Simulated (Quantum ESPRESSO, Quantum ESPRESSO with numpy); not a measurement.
# GaN (4H polytype, cell built by hand): Seebeck coefficient, 300 K against p-type doping, fitted and tested on a withheld row

System: GaN (4H polytype, cell built by hand), 4 Ga and 4 N in the cell, space group P6_3mc. Cell as run: a = 3.180, b = 3.180, c = 10.374 Å, angles 90.0, 90.0, 120.0°, 8 atoms. From the study “Carriers in GaN (4H polytype, cell built by hand)”.

Method: DFT PBEsol, scalar-relativistic, plane waves, GBRV ultrasoft pseudopotentials (Quantum ESPRESSO 7.5). Settings shared by all rows: cutoff 45 Ry. Semilocal functionals usually give gaps that are too small, and light masses that are too light along with them. Spin–orbit coupling is left out, which can shift and split bands of the heavier elements. The cell was built by hand with ideal stacking and relaxed free-standing, without a substrate.

Mean of the diagonal.

The table, with one value held back:

```
p-type doping (cm⁻³)  Seebeck coefficient, 300 K (μV/K)
            1.000e17                              819.9
            1.000e18                                  ?
            3.000e18                              527.0
            1.000e19                              423.7
            3.000e19                              330.4
            1.000e20                              231.2
            3.000e20                              147.9
            1.000e21                               75.2
```

Choose a law, fit it, and give the withheld Seebeck coefficient, 300 K (p-type doping = 1.000e18 cm⁻³).

**Law.** For a non-degenerate semiconductor the Seebeck coefficient moves by (k/e) ln 10 = 198 μV/K for each decade of carriers, a straight line in log10 n. Only rows with |S| over 200 μV/K (a picked bound, near the onset of degeneracy) and past any maximum of |S| are used. In symbols, S = c0 + c1 log10 n, with Seebeck coefficient, 300 K in μV/K.

**Fit.** Least squares on 5 rows: the means are 18.7908 for log10 n and 466.44 for the value; the sums about the means are Sxx = 5.28223 and Sxy = -1038.72. So c1 = Sxy/Sxx = -196.645 and c0 = 466.44 − c1 × 18.7908 = 4161.55.

```
p-type doping (cm⁻³)  log10 n  computed     fit  computed − fit
            1.000e17       17     819.9  818.59            1.31
            3.000e18   18.477     527.0  528.14           -1.14
            1.000e19       19     423.7  425.30           -1.60
            3.000e19   19.477     330.4  331.50           -1.10
            1.000e20       20     231.2  228.65            2.55
```

The slope is -197 μV/K a decade, 99 % of the non-degenerate 198.

**Prediction.** At p-type doping = 1.000e18 cm⁻³, log10 n = 18, so the law predicts 621.94 μV/K. The computed value is 621.5 μV/K, 0.44 below the prediction (0.1 % of it). The row lies between fitted rows, so this is an interpolation. The miss is smaller than the rms residual of the fit, 1.63.

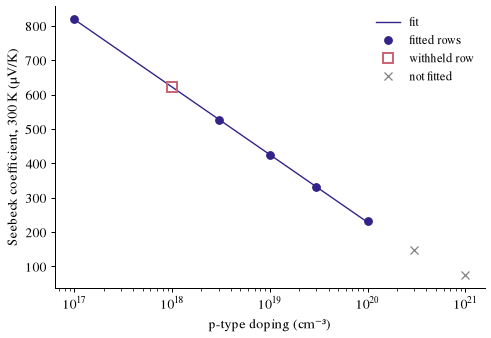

The rows, the fitted law and the withheld row.

Wall times in the study that this comes from, which may hold more runs than are used here (Quantum ESPRESSO's pw.x, PBEsol, GaN, 8 atoms, cutoff 45 Ry), all on 4 MPI ranks of Arm Neoverse V1, shared host:

| run | k-mesh | dense mesh | runs | wall time |
| --- | --- | --- | --- | --- |
| SCF | 6×6×2 | – | 1 | 18 s |
| cell relaxation | 9×9×4 | – | 1 | 4.1 min |
| SCF | 9×9×4 | – | 1 | 44 s |
| states at fixed density | 18×18×6 | 18×18×6 | 1 | 1.8 min |
| bands at fixed density | – | – | 2 | 55 to 76 s each |

Each time is that of one step. Some steps read the files of earlier runs, which need not all be listed here.

[Launcher and loader lines and one remark on files are left out of these logs.]

[Logs are printed without paths, hosts, clocks, repeated set-up lines and the standing remarks that a program may print on its own settings, such as how far it seeks lower states.]

[Hosts, paths, dates, database ids (printed as entryN), source tags and the programs' standing remarks are cut or masked in the printed files.]
